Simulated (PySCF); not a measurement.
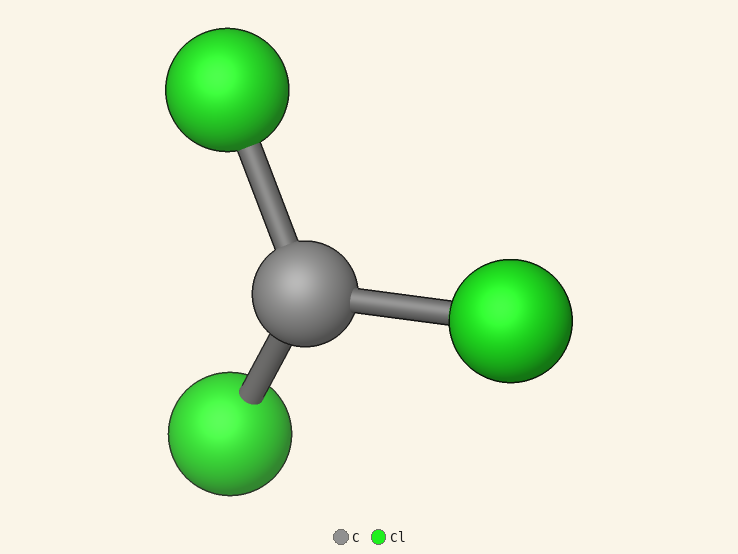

Rendered structure (ball-and-stick style). Every bond is drawn as one stick, whatever its order.

The species is neutral and a spin doublet. The computed structure is the end point of a PBE0/def2-TZVP optimisation.

What does the picture show?

The molecule is CCl3. Its SMILES string is `Cl[C](Cl)Cl`. Among its groups: C–Cl bond. The point group is C3v. It is an open-shell species.

The parts below concern this one geometry. Atoms keep their numbers from picture to picture.

## Geometry

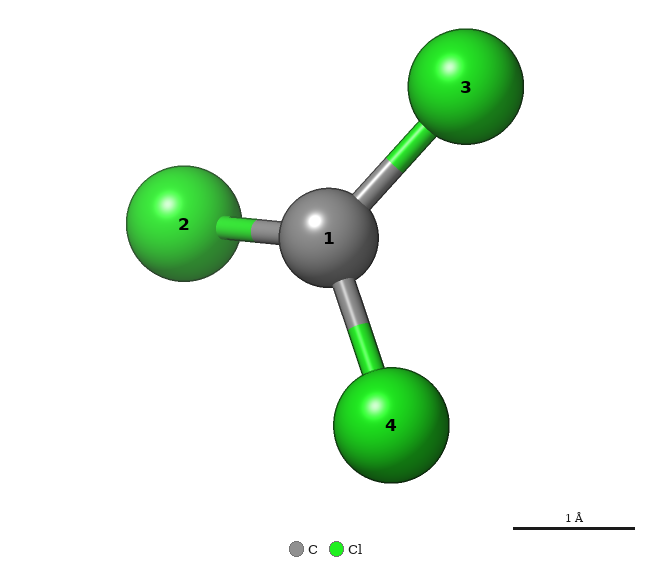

Atoms carry their numbers in the input.

List the bonds and their lengths.

```csv
bond,length (Å),order
C1–Cl2,1.701,single
C1–Cl3,1.701,single
C1–Cl4,1.701,single
```

## Thermal motion

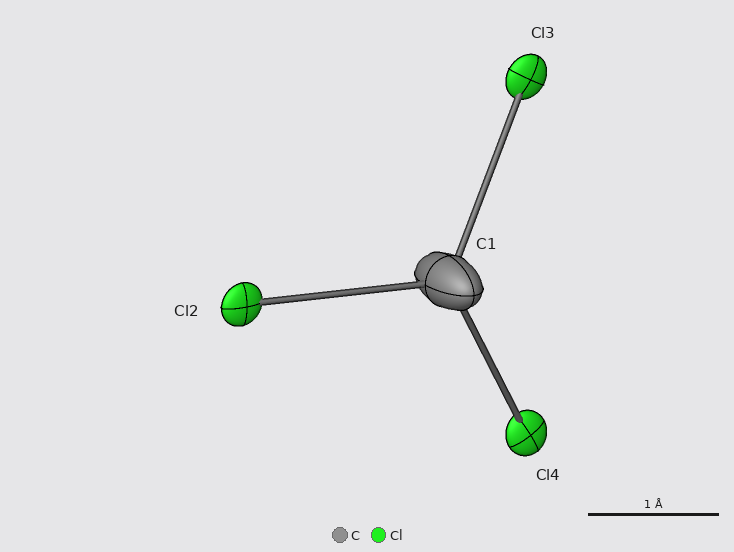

Displacement ellipsoids at the 50 % level, enlarged 3 times, from the internal vibrations of the free molecule (harmonic, no overall translation or rotation; no half-axis is drawn under 0.075 Å). Vibrations computed with UKS-based PBE0, C def2-TZVP, Cl def2-TZVP; non-relativistic; density fitting (PySCF 2.14.0). Temperature: 400 K.

Which atom moves most?

Answer. C1, with U_eq = 0.0038 Å².

List U_eq and the three principal root-mean-square amplitudes for each kind of atom.

```json
{"atom": "C1", "U_eq (Å²)": "0.0038", "rms amplitudes (Å)": "0.045, 0.045, 0.086"}
{"atom": "Cl2, Cl3, Cl4", "U_eq (Å²)": "0.0010", "rms amplitudes (Å)": "0.010, 0.037, 0.040"}
```

## Vibrations

Harmonic vibrations computed with UKS-based PBE0, C def2-TZVP, Cl def2-TZVP; non-relativistic; density fitting (PySCF 2.14.0) at a stationary point of the same level.

List the wavenumbers.

Answer. 6 modes: 275, 275, 312, 504, 925, 925 cm⁻¹.

## Spin distribution

The questions are on Mulliken spin populations. Level of theory: UKS-based PBE0, C def2-TZVP, Cl def2-TZVP; non-relativistic; density fitting (PySCF 2.14.0).

Give the Mulliken spin populations atom by atom.

```csv
atom,value (e)
C1,0.75
Cl2,0.08
Cl3,0.08
Cl4,0.08
```

Mulliken values depend strongly on the basis set.

The PySCF run behind this (4 atoms in its input) took 41 s of wall time on 4 threads of Arm Neoverse V1. The host was shared, so the time is rough.
